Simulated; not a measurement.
## λ, α²F and ρ(T) of VSiPd in the AlB2 type

How good a conductor is VSiPd in the AlB2 type when only phonons scatter, and how much computing does the answer need?

Main program and level: unnamed code; DFT PBE, scalar-relativistic, plane waves, PAW; PAW set soft_1.

The structure was built from a prototype and need not be the compound's stable phase.

## 1. Starting point

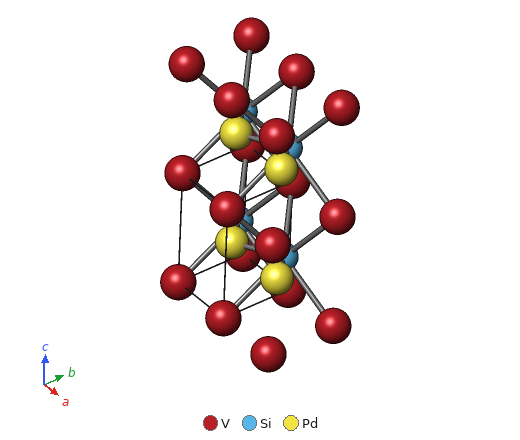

The cell as given, slightly off an axis (vanadium red, silicon blue, palladium yellow). 2×1×2 cells are drawn. Bonds to atoms that aren't drawn are left out. Some periodic images of atoms are drawn too.

## 2. Relaxation

The structure is brought to rest under this functional.

Input file input.yaml:

```yaml
crystal:
  lattice:
    - [3.76389, 0.0, 0.0]
    - [-1.88195, 3.25963, 0.0]
    - [0.0, 0.0, 3.95209]
  atoms:
    - { symbol: V, position: [0.0, 0.0, 0.0] }
    - { symbol: Si, position: [0.33333333, 0.66666667, 0.5] }
    - { symbol: Pd, position: [0.66666667, 0.33333333, 0.5] }
kpoints:
  mp_grid: { grid: [9, 9, 8] }
hamiltonian:
  xc: pbe
  pseudopotentials: { kind: paw, paw: { folder: soft_1 } }
scf:
  occupations: { method: gaussian, width: 0.1 }
output:
  forces: true
  stress: true
  eigenvalues: true
relax:
  adjacent_minimum: "off"
  f_tol: 0.005
  max_steps: 80
  cell: { stress_tol: 0.05 }
```

Launch:

```sh
$ dft run input.yaml --threads 4 --pin off --max-ram 12288MiB --backend cpu --events-out ev --progress --plain --runs-dir out
```

Numbers of over 12 decimals in the logs are rounded to 6 here.

What it wrote:

```text
Engine: dft, x86_64-unknown-linux-gnu
Pseudopotentials: kind: paw
Pseudopotential: V, paw, valence charge 13, recommended cutoff 420 eV (normal), soft_1/V.paw
Pseudopotential: Si, paw, valence charge 4, recommended cutoff 420 eV (normal), soft_1/Si.paw
Pseudopotential: Pd, paw, valence charge 18, recommended cutoff 420 eV (normal), soft_1/Pd.paw
Functional definition: PBE
  parameter kappa = 0.804
  parameter beta = 0.066725
  exchange = pbe_x(kappa = kappa, mu = beta*pi^2/3)
  correlation = pbe_c(beta = beta)
Crystal: 3 atoms, lattice volume = 48.488 Å³
Basis set: ecut = 420 eV, 925 PW (Γ), exchange–correlation on 54×54×54 points (8 copies of the dense FFT grid, shifted against one another)
Bands: 22, of which v1, the nominal top of the filled ones, is band 18 counted from 1 (17 counted from 0)
Symmetry: 12 space group operations
Space group: P-6m2 (ITA 187), of the structure as read, at distance tolerance 3.6e-5 Å
k-points: 60 of 648 (time reversal used)
Non-local potential: V, projectors of the file, l = 0: 3, l = 1: 2, l = 2: 3, l = 3: 1
Non-local potential: Si, projectors of the file, l = 0: 2, l = 1: 2, l = 2: 1
Non-local potential: Pd, projectors of the file, l = 0: 2, l = 1: 2, l = 2: 2, l = 3: 1
PAW form: soft (Blöchl's): semilocal exchange-correlation on the pseudo side does not see the compensation charge
PAW one-centre angular grid: V, 590 points (default); XC on 64 Gauss nodes
PAW one-centre angular grid: Si, 110 points (default); XC on 64 Gauss nodes
PAW one-centre angular grid: Pd, 590 points (default); XC on 64 Gauss nodes
Initial density: superposition of atomic densities (chi_scale 0.1, normalization cell, long waves kept (reshape's long-wave potential 0.00 eV rms))
Initial wavefunctions: pseudopotential atomic-orbital guess
Functional: x = pbe(κ = 0.804, μ = 0.219515), c = pbe(β = 0.066725)
SCF iter   1: F=—  HF=-10535.662336 eV  |F-HF|=—  |Δ(HF+E_count)|=         —  Δρ=5.81e-1  dr2=2.82e2  ethr=3.10e-3  ⟨swp⟩=5.2  Hψ=5811  notcnv=0
preconditioner: auto → Kerker (q_TF=auto, 2.584 Å⁻¹)  [metal: Δε(μ)=0.003 eV  Ē_g=4.679 eV  σ=0.100 eV  W_gap=0.02  n_scr=20 (ndim 8)  ℏωp=23.2 eV  f_vac=0.000  D(μ)=2.68/eV (n_scr^D=20)]
SCF iter   2: F=—  HF=-10522.972065 eV  |F-HF|=—  |Δ(HF+E_count)|=    1.27e1  Δρ=1.73e-1  dr2=2.62e1  ethr=3.10e-3  ⟨swp⟩=3.0  Hψ=3311  notcnv=0  defer=14
SCF iter   3: F=—  HF=-10521.065261 eV  |F-HF|=—  |Δ(HF+E_count)|=    1.91e0  Δρ=6.60e-2  dr2=4.01e0  ethr=3.10e-3  ⟨swp⟩=2.3  Hψ=2558  notcnv=0  defer=1
SCF iter   4: F=—  HF=-10520.763262 eV  |F-HF|=—  |Δ(HF+E_count)|=   3.02e-1  Δρ=3.13e-2  dr2=9.73e-1  ethr=3.10e-3  ⟨swp⟩=1.9  Hψ=1708  notcnv=0
SCF iter   5: F=—  HF=-10520.662943 eV  |F-HF|=—  |Δ(HF+E_count)|=   1.00e-1  Δρ=1.14e-2  dr2=1.19e-1  ethr=2.78e-3  ⟨swp⟩=1.0  Hψ=1581  notcnv=0
SCF iter   6: F=—  HF=-10520.648336 eV  |F-HF|=—  |Δ(HF+E_count)|=   1.46e-2  Δρ=2.41e-3  dr2=4.37e-3  ethr=3.39e-4  ⟨swp⟩=1.2  Hψ=1571  notcnv=0
SCF iter   7: F=—  HF=-10520.647890 eV  |F-HF|=—  |Δ(HF+E_count)|=   4.46e-4  Δρ=6.36e-4  dr2=1.83e-4  ethr=1.25e-5  ⟨swp⟩=2.2  Hψ=1745  notcnv=0
SCF iter   8: F=—  HF=-10520.647871 eV  |F-HF|=—  |Δ(HF+E_count)|=   1.86e-5  Δρ=2.01e-4  dr2=2.86e-5  ethr=5.22e-7  ⟨swp⟩=2.2  Hψ=1782  notcnv=0
SCF iter   9: F=—  HF=-10520.647900 eV  |F-HF|=—  |Δ(HF+E_count)|=   2.87e-5  Δρ=5.44e-5  dr2=2.50e-6  ethr=8.16e-8  ⟨swp⟩=1.6  Hψ=1364  notcnv=0
SCF iter  10: F=-10520.647899 eV  HF=-10520.647899 eV  |F-HF|=4.84e-8  |Δ(HF+E_count)|=   2.95e-7  Δρ=1.17e-5  dr2=7.83e-8  ethr=2.86e-10  ⟨swp⟩=3.2  Hψ=5119  notcnv=0
SCF 1 converged in 10 iterations: F = -10520.647899 eV  dr2 = 7.83e-8
  greatest PAW one-centre occupation: 0.999 electrons in one spin orbital (limit 2), on the Pd atom at site 2 (counted from 0), in its partial waves of l = 0
relax step   1: F+E_penalty+E_count = -10520.64789935 eV  Δ(F+E_penalty+E_count) = +0.000e0 eV  max|allowed force component| = 1.357e-16 eV/Å  Δτ_max = 0.0000 Å  P = +2.878 GPa  Ω = 48.488 Å³  (10 SCF iters, dr2 threshold 1.00e-7 eV, accepted)
Crystal: 3 atoms, lattice volume = 47.821 Å³
Basis set: ecut = 420 eV, 901 PW (Γ), exchange–correlation on 54×54×54 points (8 copies of the dense FFT grid, shifted against one another)
Initial density: handed on by an earlier stage of this run
Initial wavefunctions: those handed on with the density
iter 1 solved again at ethr=6.02e-5 eV; its pass at ethr=3.10e-3 eV (dr2=2.11e-2 eV) is discarded
SCF iter   1: F=—  HF=-10521.043502 eV  |F-HF|=—  |Δ(HF+E_count)|=         —  Δρ=6.92e-3  dr2=2.07e-2  ethr=6.02e-5  ⟨swp⟩=1.3  Hψ=7138  notcnv=0
preconditioner: auto → Kerker (q_TF=auto, 2.590 Å⁻¹)  [metal: Δε(μ)=0.004 eV  Ē_g=5.327 eV  σ=0.100 eV  W_gap=0.02  n_scr=20 (ndim 8)  ℏωp=23.4 eV  f_vac=0.000  D(μ)=3.20/eV (n_scr^D=28)]
SCF iter   2: F=—  HF=-10521.041467 eV  |F-HF|=—  |Δ(HF+E_count)|=   2.04e-3  Δρ=3.42e-3  dr2=5.27e-3  ethr=5.90e-5  ⟨swp⟩=1.0  Hψ=1321  notcnv=0
SCF iter   3: F=—  HF=-10521.041004 eV  |F-HF|=—  |Δ(HF+E_count)|=   4.63e-4  Δρ=7.77e-4  dr2=3.11e-4  ethr=1.51e-5  ⟨swp⟩=1.8  Hψ=1636  notcnv=0
SCF iter   4: F=—  HF=-10521.040982 eV  |F-HF|=—  |Δ(HF+E_count)|=   2.21e-5  Δρ=1.59e-4  dr2=8.06e-6  ethr=8.88e-7  ⟨swp⟩=2.1  Hψ=1813  notcnv=0
SCF iter   5: F=—  HF=-10521.040949 eV  |F-HF|=—  |Δ(HF+E_count)|=   3.31e-5  Δρ=2.73e-5  dr2=3.17e-7  ethr=2.30e-8  ⟨swp⟩=2.0  Hψ=1871  notcnv=0
SCF iter   6: F=-10521.040949 eV  HF=-10521.040949 eV  |F-HF|=3.51e-8  |Δ(HF+E_count)|=   2.63e-8  Δρ=1.16e-5  dr2=6.08e-8  ethr=8.57e-10  ⟨swp⟩=4.6  Hψ=4664  notcnv=0
SCF 2 converged in 6 iterations: F = -10521.040949 eV  dr2 = 6.08e-8
relax step   2: F+E_penalty+E_count = -10521.04094896 eV  Δ(F+E_penalty+E_count) = -3.930e-1 eV  max|allowed force component| = 1.604e-16 eV/Å  Δτ_max = 0.0000 Å  P = +0.251 GPa  Ω = 47.821 Å³  energy of the carried Pulay correction = +2.354e-4 eV  (6 SCF iters, dr2 threshold 3.00e-7 eV, accepted)
Crystal: 3 atoms, lattice volume = 46.649 Å³
Basis set: ecut = 420 eV, 923 PW (Γ), exchange–correlation on 54×54×54 points (8 copies of the dense FFT grid, shifted against one another)
iter 1 solved again at ethr=2.43e-4 eV; its pass at ethr=3.10e-3 eV (dr2=8.49e-2 eV) is discarded
SCF iter   1: F=—  HF=-10521.355409 eV  |F-HF|=—  |Δ(HF+E_count)|=         —  Δρ=1.12e-2  dr2=8.49e-2  ethr=2.43e-4  ⟨swp⟩=1.0  Hψ=7116  notcnv=0
preconditioner: auto → Kerker (q_TF=auto, 2.601 Å⁻¹)  [metal: Δε(μ)=0.026 eV  Ē_g=5.321 eV  σ=0.100 eV  W_gap=0.15  n_scr=20 (ndim 8)  ℏωp=23.7 eV  f_vac=0.000  D(μ)=3.22/eV (n_scr^D=28)]
[...]
relax step   5: F+E_penalty+E_count = -10521.87421829 eV  Δ(F+E_penalty+E_count) = -2.599e-1 eV  max|allowed force component| = 1.879e-16 eV/Å  Δτ_max = 0.0000 Å  P = -0.036 GPa  Ω = 44.025 Å³  energy of the carried Pulay correction = +1.535e-3 eV  (6 SCF iters, dr2 threshold 3.00e-7 eV, accepted)
relax step   6: F+E_penalty+E_count = -10522.13329268 eV  Δ(F+E_penalty+E_count) = -2.591e-1 eV  max|allowed force component| = 1.234e-16 eV/Å  Δτ_max = 0.0000 Å  P = +0.566 GPa  Ω = 42.708 Å³  energy of the carried Pulay correction = +2.008e-3 eV  (6 SCF iters, dr2 threshold 3.00e-7 eV, accepted)
relax step   7: F+E_penalty+E_count = -10522.28953266 eV  Δ(F+E_penalty+E_count) = -1.562e-1 eV  max|allowed force component| = 1.187e-16 eV/Å  Δτ_max = 0.0000 Å  P = +2.145 GPa  Ω = 41.440 Å³  energy of the carried Pulay correction = +2.477e-3 eV  (6 SCF iters, dr2 threshold 3.00e-7 eV, accepted)
relax step   8: F+E_penalty+E_count = -10522.28502955 eV  Δ(F+E_penalty+E_count) = +4.503e-3 eV  max|allowed force component| = 1.072e-16 eV/Å  Δτ_max = 0.0000 Å  P = -4.459 GPa  Ω = 42.743 Å³  energy of the carried Pulay correction = +2.036e-3 eV  (6 SCF iters, dr2 threshold 3.00e-7 eV, rejected (line search))
relax step   9: F+E_penalty+E_count = -10522.30010413 eV  Δ(F+E_penalty+E_count) = -1.057e-2 eV  max|allowed force component| = 8.327e-17 eV/Å  Δτ_max = 0.0000 Å  P = +0.737 GPa  Ω = 41.560 Å³  energy of the carried Pulay correction = +2.443e-3 eV  (8 SCF iters, accepted)
relax step  10: F+E_penalty+E_count = -10522.30048860 eV  Δ(F+E_penalty+E_count) = -3.845e-4 eV  max|allowed force component| = 1.365e-16 eV/Å  Δτ_max = 0.0000 Å  P = +0.005 GPa  Ω = 41.733 Å³  energy of the carried Pulay correction = +2.382e-3 eV  (6 SCF iters, dr2 threshold 3.00e-7 eV, accepted)
relax step  11: F+E_penalty+E_count = -10522.30527310 eV  Δ(F+E_penalty+E_count) = -4.785e-3 eV  max|allowed force component| = 1.419e-16 eV/Å  Δτ_max = 0.0000 Å  P = +0.291 GPa  Ω = 41.733 Å³  stress off target by 4.43e-1 GPa  SCF on the basis re-selected at this cell (its energy is not comparable with the rows above)  (7 SCF iters)
relax step  12: F+E_penalty+E_count = -10522.30536738 eV  Δ(F+E_penalty+E_count) = -9.428e-5 eV  max|allowed force component| = 3.778e-17 eV/Å  Δτ_max = 0.0000 Å  P = +0.017 GPa  Ω = 41.784 Å³  energy of the carried Pulay correction = -2.476e-5 eV  (6 SCF iters, dr2 threshold 3.00e-7 eV, accepted)
iter 1 solved again at ethr=1.70e-7 eV; its pass at ethr=3.10e-3 eV (dr2=5.95e-5 eV) is discarded
SCF iter   1: F=—  HF=-10522.305354 eV  |F-HF|=—  |Δ(HF+E_count)|=         —  Δρ=1.72e-4  dr2=2.56e-7  ethr=1.70e-7  ⟨swp⟩=2.7  Hψ=8854  notcnv=0
preconditioner: auto → none  [metal: Δε(μ)=0.049 eV  Ē_g=5.706 eV  σ=0.100 eV  W_gap=0.27  n_scr=8 (ndim 8)  ℏωp=25.0 eV  f_vac=0.000  D(μ)=3.20/eV (n_scr^D=32)]
SCF iter   2: F=—  HF=-10522.305387 eV  |F-HF|=—  |Δ(HF+E_count)|=   3.26e-5  Δρ=8.61e-5  dr2=6.38e-8  ethr=7.30e-10  ⟨swp⟩=2.0  Hψ=1661  notcnv=0
SCF iter   3: F=—  HF=-10522.305394 eV  |F-HF|=—  |Δ(HF+E_count)|=   6.68e-6  Δρ=1.03e-6  dr2=3.26e-10  ethr=1.82e-10  ⟨swp⟩=1.0  Hψ=1320  notcnv=0
iter 4 did not close the SCF: its close was put off for the readings that it lacked (scf_convergence_deferred on its scf_iter line)
SCF iter   4: F=-10522.305394 eV  HF=-10522.305394 eV  |F-HF|=3.64e-12  |Δ(HF+E_count)|=  3.64e-12  Δρ=2.64e-7  dr2=8.95e-12  ethr=1.00e-12  ⟨swp⟩=2.1  Hψ=1925  notcnv=0
iter 5 did not close the SCF: its close was put off for the readings that it lacked (scf_convergence_deferred on its scf_iter line)
SCF iter   5: F=-10522.305394 eV  HF=-10522.305394 eV  |F-HF|=0.00e0  |Δ(HF+E_count)|=  3.64e-12  Δρ=1.28e-7  dr2=2.89e-12  ethr=1.00e-12  ⟨swp⟩=1.0  Hψ=1320  notcnv=0
iter 6 did not close the SCF: its close was put off for the readings that it lacked (scf_convergence_deferred on its scf_iter line)
SCF iter   6: F=-10522.305394 eV  HF=-10522.305394 eV  |F-HF|=1.82e-12  |Δ(HF+E_count)|=  3.64e-12  Δρ=1.38e-8  dr2=4.61e-14  ethr=1.00e-12  ⟨swp⟩=1.0  Hψ=1320  notcnv=0
iter 7 did not close the SCF: its close was put off for the readings that it lacked (scf_convergence_deferred on its scf_iter line)
SCF iter   7: F=-10522.305394 eV  HF=-10522.305394 eV  |F-HF|=1.82e-12  |Δ(HF+E_count)|=    0.00e0  Δρ=4.02e-9  dr2=3.58e-15  ethr=1.00e-12  ⟨swp⟩=1.0  Hψ=1320  notcnv=0
SCF iter   8: F=-10522.305394 eV  HF=-10522.305394 eV  |F-HF|=3.64e-12  |Δ(HF+E_count)|=  3.64e-12  Δρ=1.46e-9  dr2=4.87e-16  ethr=1.00e-12  ⟨swp⟩=2.0  Hψ=3364  notcnv=0
SCF 13 converged in 8 iterations: F = -10522.305394 eV  dr2 = 4.87e-16
relax step  13: F+E_penalty+E_count = -10522.30539354 eV  Δ(F+E_penalty+E_count) = -2.616e-5 eV  max|allowed force component| = 5.089e-17 eV/Å  Δτ_max = 0.0000 Å  P = +0.016 GPa  Ω = 41.784 Å³  stress off target by 2.50e-2 GPa  SCF on the basis re-selected at this cell (its energy is not comparable with the rows above)  (8 SCF iters)
basis re-selected at this cell: Δ(F+E_penalty+E_count) = -2.616e-5 eV, ΔP = -0.000 GPa vs the last step (what re-selecting the basis moved, of the pressure what is left beyond the Pulay correction that the steps carried, after the strain that the cell walked since its last selection, with what the two solves' SCF thresholds leave and, on support functions, any second-order correction that the steps lacked; it is no m [...]
SCF converged after 8 iterations
Free energy (F): -10522.305394 eV
Harris-Foulkes:  -10522.305394 eV  (|F-HF|=3.64e-12)
Internal energy: -10522.289406 eV  (E = F + TS)
E sigma→0 (E₀):  -10522.297400 eV
Entropy (-TS):   -0.015987 eV (-5.329 meV/atom)
Fermi energy:    16.626362 eV
--- Per-component energies (eV) ---
  E_band       = -331.228014
  E_kinetic    = 786.628503
  E_local      = -3547.014383  (includes V_loc(G=0)·N_el)
  E_nonlocal   = 472.030317
  E_hartree    = 1483.628184
  E_xc         = -312.062803
  E_vxc        = -371.307679  (∫ρ·V_xc dr)
  E_paw        = -5446.758068  (= ΣΔE_a)
  E_vpaw       = -638.822435  (= ΣTr[D̂ρ^β])
  E_aug_tail   = 0.001294  (compensation charges beyond the density's cutoff)
  E_ewald      = -3958.742451
  E_smearing   = -0.015987  (= −TS)
  E_closure    = 0.000000  (closes the sum)
  Σ components = -10522.305394   (vs F -10522.305394, Δ=0.00e0)
--- Forces (eV/Å), atoms counted from 1 ---
  atom   1  V      0.00000000     0.00000000     0.00000000
  atom   2  Si     0.00000000     0.00000000    -0.00000000
  atom   3  Pd    -0.00000000    -0.00000000    -0.00000000
  max |Σ_I F_I| component: 1.32e-16 eV/Å
--- Stress (GPa, compression-positive) ---
        0.024976      -0.000000       0.000000
       -0.000000       0.024976      -0.000000
        0.000000       0.000000      -0.000759
  P = ⅓ Tr σ = 0.0164 GPa (0.164 kbar)
--- Band table (eV; the first three rows and the last of 60) ---
  k-point 0: bands = [... 14 lower, 14.8264, 14.8264, 14.9000, 17.7650, 17.7650, 18.6845, 20.3260, 20.3260]
  k-point 1: bands = [... 14 lower, 15.2382, 15.2743, 15.2743, 17.4478, 17.4478, 18.8020, 20.7948, 20.8789]
  k-point 2: bands = [... 14 lower, 15.8965, 15.8965, 15.8991, 17.0243, 17.0243, 18.4899, 19.3760, 20.7956]
  k-point 59: bands = [... 14 lower, 14.1394, 14.9425, 15.8962, 16.0343, 17.8843, 18.0423, 18.4172, 18.4986]
--- Relaxed structure (11 steps of the walk, 10 accepted, 2 SCFs on fresh bases) ---
  F+E_penalty+E_count = -10522.30539354 eV   max|allowed force component| = 5.089e-17 eV/Å   (the final SCF, on the basis selected at the relaxed cell)
  cell:  # Å, volume = 41.7837 Å³
    - [4.175588, 3.2025039303776186e-6, 1.3262913434651343e-17]
    - [-2.087797, 3.616163, -6.631465526630641e-18]
    - [1.3926066432698237e-17, 0, 2.767202]
  atoms:
    - { symbol: V, position: [0, 0, 0] }
    - { symbol: Si, position: [0.333333, 0.666667, 0.5] }
    - { symbol: Pd, position: [0.666667, 0.333333, 0.5] }
```

Run time: 20 s. Hardware: 4 threads of AMD EPYC 7R13 (Zen 3), shared host; peak memory 0.49 GiB.

This run has no spin polarisation, although V can carry a moment.

Relaxation path:

| step | energy less that of the first step (eV) | largest force component (eV/Å) | pressure (GPa) | volume (Å³) |
| --- | --- | --- | --- | --- |
| 1 | 0.0000 | 0.0000 | 2.88 | 48.49 |
| 2 | -0.3931 | 0.0000 | 0.25 | 47.82 |
| 3 | -0.6971 | 0.0000 | -0.30 | 46.65 |
| 4 | -0.9665 | 0.0000 | -0.48 | 45.39 |
| 5 | -1.2263 | 0.0000 | -0.04 | 44.02 |
| 6 | -1.4854 | 0.0000 | 0.57 | 42.71 |
| 7 | -1.6416 | 0.0000 | 2.15 | 41.44 |
| 8 | -1.6371 | 0.0000 | -4.46 | 42.74 |
| 9 | -1.6522 | 0.0000 | 0.74 | 41.56 |
| 10 | -1.6526 | 0.0000 | 0.01 | 41.73 |
| 11* | -1.6574 | 0.0000 | 0.29 | 41.73 |
| 12 | -1.6575 | 0.0000 | 0.02 | 41.78 |
| 13* | -1.6575 | 0.0000 | 0.02 | 41.78 |

Relaxation steps marked * repeat the geometry before them on a plane-wave basis chosen anew for their cell, so energy and pressure can jump there. Relaxation step 8 was tried and not accepted.

Forces are held to the 12 operations that the run works with; a distortion that breaks them can't arise in this run.

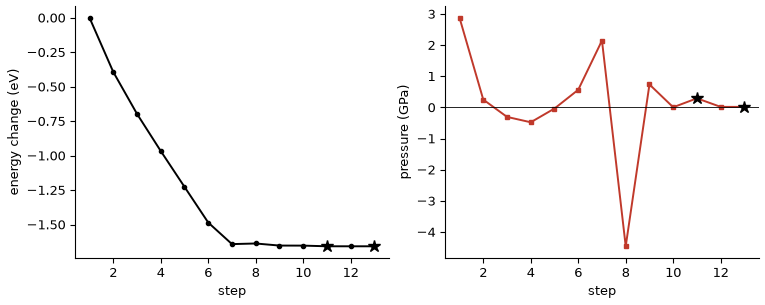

Energy and pressure along the relaxation. Stars mark steps on a basis chosen anew.

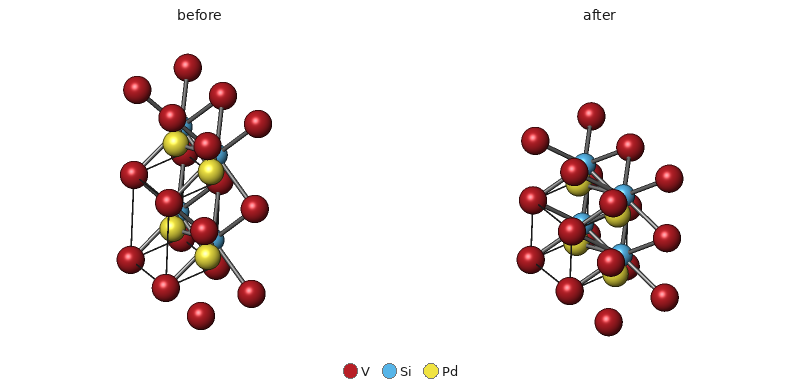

The structure before and after the relaxation, drawn at the same scale. Bonds to atoms that aren't drawn are left out.

| cell as run | before | after | change |
| --- | --- | --- | --- |
| a (Å) | 3.764 | 4.176 | +10.9 % |
| b (Å) | 3.764 | 4.176 | +10.9 % |
| c (Å) | 3.952 | 2.767 | -30.0 % |
| volume (Å³/atom) | 16.16 | 13.93 | -13.8 % |

Final coordinates:

```xyz
3
Lattice="4.1756 0.0000 0.0000 -2.0878 3.6162 0.0000 0.0000 0.0000 2.7672" Properties=species:S:1:pos:R:3 pbc="T T T"
V     0.0000    0.0000    0.0000
Si    0.0000    2.4108    1.3836
Pd    2.0878    1.2054    1.3836
```

This step gave:

- pressure: 0.01640 GPa
- volume per atom: 13.93 Å³/atom
- metallic on mesh: yes
- gap on the k-mesh: 0 eV

The largest force is now zero by symmetry and the largest stress component 0.025 GPa.

## 3. Relaxation

The cell moved far, so the relaxation is started again from the new cell to confirm it.

input.yaml, the sections that differ from step 2:

```yaml
crystal:
  lattice:
    - [4.1755875402, 3.2025e-06, 0.0]
    - [-2.0877965436, 3.6161632843, 0.0]
    - [0.0, 0.0, 2.767201645]
  atoms:
    - { symbol: V, position: [0.0, 0.0, 0.0] }
    - { symbol: Si, position: [0.3333333333, 0.6666666667, 0.5] }
    - { symbol: Pd, position: [0.6666666667, 0.3333333333, 0.5] }
kpoints:
  mp_grid: { grid: [9, 9, 10] }
# hamiltonian, scf, output, relax: as in step 2
```

What it wrote:

```text
[the first part of the log is left out]
  E_vxc        = -371.305172  (∫ρ·V_xc dr)
  E_paw        = -5446.759803  (= ΣΔE_a)
  E_vpaw       = -638.824403  (= ΣTr[D̂ρ^β])
  E_aug_tail   = 0.001294  (compensation charges beyond the density's cutoff)
  E_ewald      = -3958.742451
  E_smearing   = -0.017023  (= −TS)
  E_closure    = -0.000000  (closes the sum)
  Σ components = -10522.300857   (vs F -10522.300857, Δ=0.00e0)
[...]
--- Stress (GPa, compression-positive) ---
        0.011069      -0.000000       0.000000
       -0.000000       0.011069       0.000000
        0.000000       0.000000       0.028172
  P = ⅓ Tr σ = 0.0168 GPa (0.168 kbar)
--- Band table (eV; the first three rows and the last of 72) ---
[...]
--- Relaxed structure (1 steps of the walk, 1 accepted, 1 SCFs on fresh bases) ---
[...]
cell:  # Å, volume = 41.7837 Å³
    - [4.175588, 3.2025309718499904e-6, 0.0]
    - [-2.087797, 3.616163, 0.0]
    - [0.0, 0.0, 2.767201645]
  atoms:
    - { symbol: V, position: [0.0, 0.0, 0.0] }
    - { symbol: Si, position: [0.333333, 0.666667, 0.5] }
    - { symbol: Pd, position: [0.666667, 0.333333, 0.5] }
```

It took 3.9 s on 4 threads; peak memory 0.48 GiB; 14 s of CPU time.

Little changed from the start: no atom moved by 0.005 Å and no cell edge by 0.1 %.

This step gave:

* pressure: 0.01677 GPa

The largest force is now zero by symmetry and the largest stress component 0.028 GPa.

(Part 1 of 4 ends here.)

[Logs are printed without paths, hosts, clocks, repeated set-up lines and the standing remarks that a program may print on its own settings, such as how far it seeks lower states.]

[Hosts, paths, dates, database ids (printed as entryN), source tags and the programs' standing remarks are cut or masked in the printed files.]
